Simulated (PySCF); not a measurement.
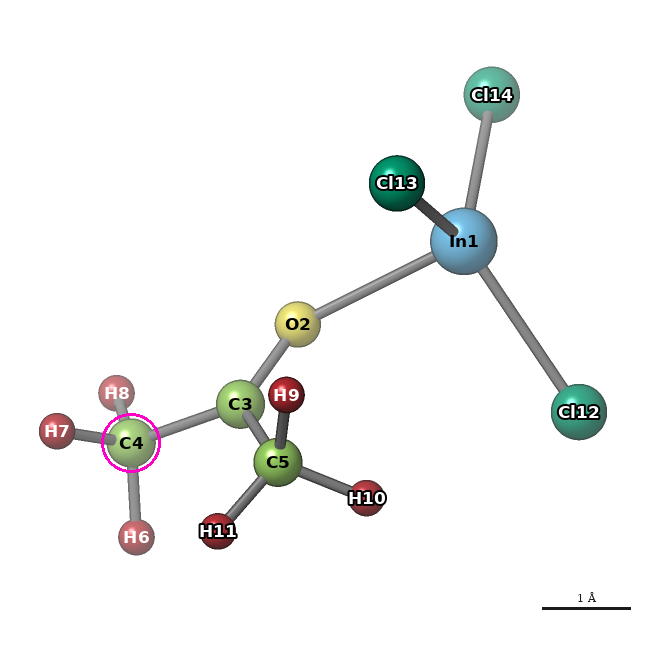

Orthographic view. Depth is shown by fading: the farther an atom, the more it takes the colour of the background. The computed structure is the end point of a PBE0-D3(BJ)/def2-SVP optimisation. No frequency run is at hand to confirm it as a minimum.

### Which atoms are bonded to the circled atom?

The circled atom is C4; it is bonded to C3, H6, H7, H8.

### What is the shortest path along bonds from the circled atom to H11?

C4–C3–C5–H11, 3 bonds; through space the two are 2.67 Å apart.

### Of C4 and H7, which is nearer the viewer?

H7; the bond to C4 points away from the viewer, so it looks shorter than its 1.10 Å.

Cost: the PBE0-D3(BJ)/def2-SVP geometry optimisation behind this took 9.2 min (wall time) on one thread of Intel Xeon at 2.5 GHz. Shared host.
